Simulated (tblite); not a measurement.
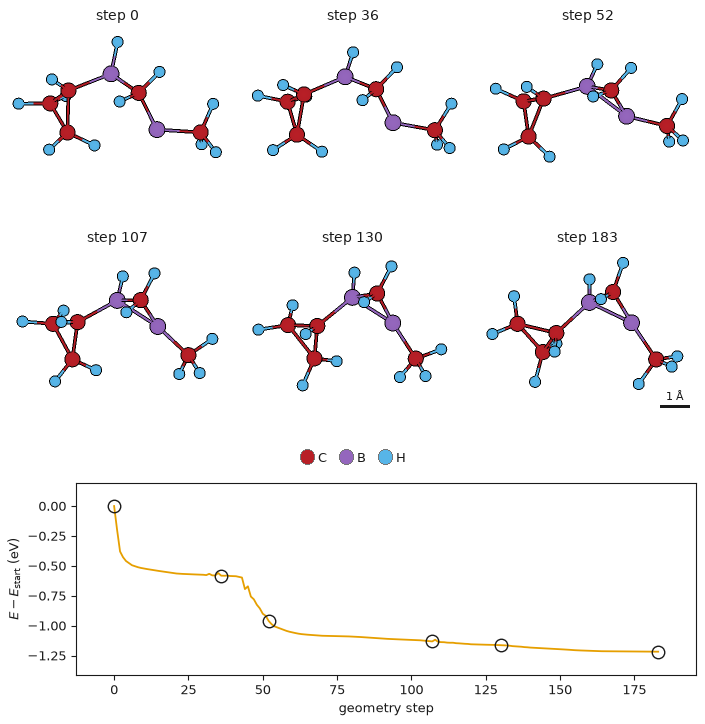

Frames of a relaxation of C$_{5}$H$_{11}$B$_{2}$ (multiplicity 2), marked on the history of the run. The picture is a ball-and-stick view, seen at a tilt.

Method: tblite, GFN2-xTB geometry optimisation, gas phase. 

Q: What happens along the run?

A: The largest move after the best rigid fit is that of an H atom, 2.10 Å. By element the largest moves are H 2.10 Å, B 1.03 Å, C 1.01 Å. Among the contacts that change: B–B 2.577 → 1.738 Å, B–C 1.557 → 1.493 Å, B–C 1.609 → 1.662 Å, C–H 1.123 → 1.085 Å. Among the angles between lasting bonds that change: B–C–B 109.0° → 66.6°, C–B–C 123.0° → 151.8°, B–C–H 105.8° → 120.2°. Groups turn about B–C by about 120°, B–C by about 110°, B–C by about 100°. The energy falls by 1.217 eV in 183 geometry steps. From step 0 to 36: H atoms move most (0.46 Å), energy −0.582 eV. From step 36 to 52: an H atom moves most (0.57 Å), energy −0.379 eV. From step 52 to 107: H atoms move most (0.84 Å), energy −0.171 eV. From step 107 to 130: an H atom moves most (0.59 Å), energy −0.031 eV. From step 130 to 183: an H atom moves most (0.96 Å), energy −0.054 eV.

Time and hardware: the GFN2-xTB geometry optimisation behind this (18 atoms in its input) took 0.94 s of wall time on one thread of Arm Neoverse V2, with a peak memory of 0.18 GiB. The host was shared, so the time is rough.
